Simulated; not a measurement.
# Calculations on BSiH$_{6}$O$_{2}$Br

Part 1: Relaxation

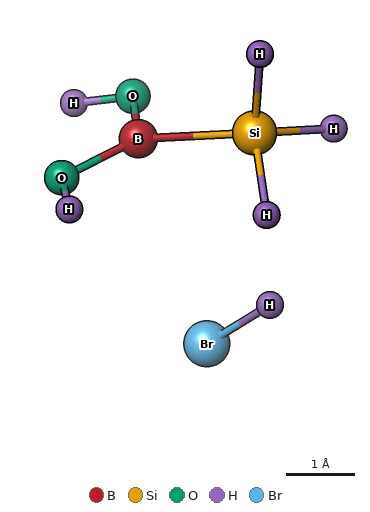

Starting structure of BSiH6O2Br. Style: ball-and-stick. Shown at a tilt.

The run was meant to prepare an end point of a later path (reaction) calculation, from a guessed geometry; whether the relaxed structure still is that end point isn't judged here.

Theory: RKS B3LYP-D4/def2-SVP.

The input:
```yaml
crystal:
  periodic: [false, false, false]
  atoms:
    - { symbol: B, position_ang: [-0.515459, 0.495619, -0.600598] }
    - { symbol: Si, position_ang: [1.333097, -0.099414, -0.216378] }
    - { symbol: O, position_ang: [-1.145528, -0.058169, -1.670834] }
    - { symbol: O, position_ang: [-1.171475, 1.481629, 0.084591] }
    - { symbol: H, position_ang: [0.077361, -1.523772, 1.741628] }
    - { symbol: Br, position_ang: [-1.394462, -1.635371, 1.825782] }
    - { symbol: H, position_ang: [2.364802, 0.745772, -0.897916] }
    - { symbol: H, position_ang: [1.626169, 0.011503, 1.255053] }
    - { symbol: H, position_ang: [1.576678, -1.519464, -0.605015] }
    - { symbol: H, position_ang: [-2.045136, 0.287323, -1.776725] }
    - { symbol: H, position_ang: [-0.706145, 1.814343, 0.860312] }
basis:
  gaussian: { orbitals: def2-SVP }
hamiltonian:
  xc: b3lyp
  dispersion: d4
relax:
  f_tol: 0.03
  max_steps: 50
output:
  orbitals: {}
```

Launched with:
```bash
dft run input.yaml --threads 4 --pin off --max-ram 5120MiB --backend cpu --events-out ev --progress --plain --runs-dir out
```

> Predict the outcome.

The largest move after the best rigid fit is that of H11, 2.04 Å. By element the largest moves are H 2.04 Å, O 1.39 Å, Br 1.21 Å, B 0.24 Å, Si 0.20 Å. Near-neighbour distances that change, for instance: B1–Si2 1.980 → 2.046 Å, H5–Br6 1.478 → 1.436 Å, B1–O4 1.368 → 1.360 Å, Si2–H7 1.498 → 1.491 Å. Among other motions, groups turn about B1–Si2 by about 75°. After 24 accepted moves (25 points after the start) the energy has fallen by 20.3 kJ/mol. The largest force component goes from 1.1 to 0.0079 eV/Å. The line search rejected the trial step at point 8 of the run, counted from 0. The run took 97 s on 4 threads of Arm Neoverse N1 (shared host), peak memory 0.33 GiB.

Final geometry:

```xyz
11

B    -0.5738    0.5546   -0.8288
Si    1.2578   -0.2213   -0.3495
O    -0.6587    1.1946   -2.0249
O    -1.6937    0.4577   -0.0639
H     0.4444   -0.8736    2.4182
Br   -0.8632   -1.2769    2.8539
H     2.3644    0.3519   -1.1682
H     1.5972    0.0377    1.0949
H     1.2780   -1.7097   -0.5042
H    -1.5600    1.5088   -2.1983
H    -1.5924   -0.0238    0.7707
```

The end point in the same view:

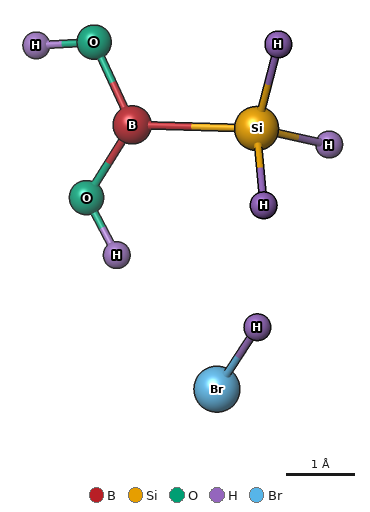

Limits of the set-up: the start holds two separate molecules, 2.2 Å apart at their closest, whose relative position is a soft coordinate.

Part 2: Relaxation

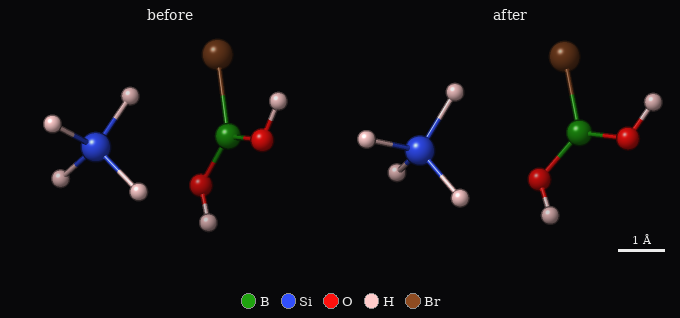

The structure of BSiH₆O₂Br before (left) and after (right) a relaxation, at one scale.

The picture is a ball-and-stick view, seen at a tilt.

The run was meant to prepare an end point of a later path (reaction) calculation, from a guessed geometry; whether the relaxed structure still is that end point isn't judged here.

Method: RKS B3LYP-D4/def2-SVP.

Input file:
```yaml
crystal:
  periodic: [false, false, false]
  atoms:
    - { symbol: B, position_ang: [-1.481149, 0.148281, 0.046397] }
    - { symbol: Si, position_ang: [1.723476, -0.427855, 0.002351] }
    - { symbol: O, position_ang: [-1.262023, -0.441218, -1.143575] }
    - { symbol: O, position_ang: [-1.368528, 1.481073, 0.232699] }
    - { symbol: H, position_ang: [0.692606, -0.603483, 1.00181] }
    - { symbol: Br, position_ang: [-2.03061, -1.038104, 1.574143] }
    - { symbol: H, position_ang: [1.477731, 0.8229, -0.770873] }
    - { symbol: H, position_ang: [3.053929, -0.314107, 0.669302] }
    - { symbol: H, position_ang: [1.736436, -1.588774, -0.92911] }
    - { symbol: H, position_ang: [-1.002128, 0.198595, -1.822785] }
    - { symbol: H, position_ang: [-1.539841, 1.762692, 1.13954] }
basis:
  gaussian: { orbitals: def2-SVP }
hamiltonian:
  xc: b3lyp
  dispersion: d4
relax:
  f_tol: 0.03
  max_steps: 50
```

Command:
```bash
dft run input.yaml --threads 4 --pin off --max-ram 5120MiB --backend cpu --events-out ev --progress --plain --runs-dir out
```

Describe what moved and what it gained.

H11 moves most after the best rigid fit: 0.95 Å. Largest moves by element: H 0.95 Å, O 0.65 Å, Si 0.36 Å, B 0.26 Å, Br 0.19 Å. Some distances before and after: B1–Br6 2.011 → 1.948 Å, Si2–H5 1.447 → 1.489 Å. After 17 accepted moves (18 points after the start) the energy has fallen by 0.145 eV. The largest force component goes from 0.79 to 0.025 eV/Å. The line search rejected the trial step at point 16 of the run, counted from 0. Cost: 72 s on 4 threads of Arm Neoverse N1, with other jobs on the host, peak memory 0.33 GiB.

Limits of the set-up: the start holds two separate molecules, 2.5 Å apart at their closest, whose relative position is a soft coordinate.

Part 3: Path

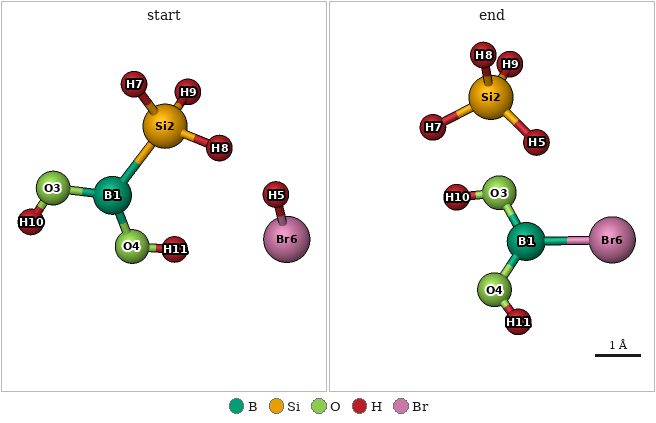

The two relaxed end points of a path for BSiH6O2Br. The picture is a ball-and-stick view, seen at a tilt.

These are results of RKS B3LYP-D4/def2-SVP, not measurements.

Run with 5 movable images; climbing image; force threshold 0.05 eV/Å; iteration limit 60.

Start:
```xyz
11

B    -0.5695    0.5596   -0.8284
Si    1.2470   -0.2589   -0.3624
O    -0.6527    1.1870   -2.0313
O    -1.6817    0.5018   -0.0485
H     0.4520   -0.8557    2.4232
Br   -0.8601   -1.2187    2.8801
H     2.3577    0.2748   -1.2019
H     1.6116    0.0085    1.0744
H     1.2258   -1.7491   -0.4987
H    -1.5476    1.5229   -2.1973
H    -1.5825    0.0279    0.7907
```

End:
```xyz
11

B    -1.7234    0.1260   -0.0027
Si    2.0825   -0.4270    0.0584
O    -0.9451   -0.2285   -1.0469
O    -2.1341    1.4053    0.1653
H     1.1625   -0.4761    1.2279
Br   -2.2378   -1.2695    1.2547
H     1.8513    0.8324   -0.7095
H     3.4930   -0.4243    0.5473
H     1.8686   -1.6078   -0.8229
H    -0.7366    0.5239   -1.6195
H    -2.6811    1.5456    0.9478
```

Predict the minimum-energy path and its barrier.

Answer. The energy climbs by 25.4 kcal/mol to image 3 and then falls by 47.1 kcal/mol, so the end point sits at −21.8 kcal/mol. Breaking: B1–Si2 (2.05 → 2.25 at the top → 3.85 Å), H5–Br6 (1.44 → 1.86 at the top → 3.49 Å). Forming: B1–Br6 (4.12 → 2.64 at the top → 1.95 Å), Si2–H5 (2.96 → 1.79 at the top → 1.49 Å). The band is converged. At the top, the vibrational analysis gives one imaginary mode (652i cm⁻¹), as a transition state must have.

Energies of the converged images:

| image | path (Å) | E (kcal/mol) |
| --- | --- | --- |
| 0 | 0.00 | 0.0 |
| 1 | 1.71 | 1.2 |
| 2 | 3.41 | 3.5 |
| 3 | 5.12 | 25.4 |
| 4 | 6.69 | -15.9 |
| 5 | 8.25 | -21.2 |
| 6 | 9.82 | -21.8 |

The geometry at the top of the path:

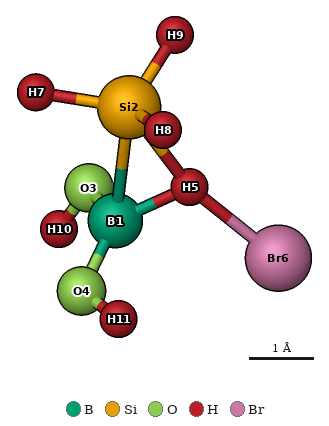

The run took 5.1 min on 4 threads of Arm Neoverse N1, with other jobs on the host, peak memory 0.36 GiB.
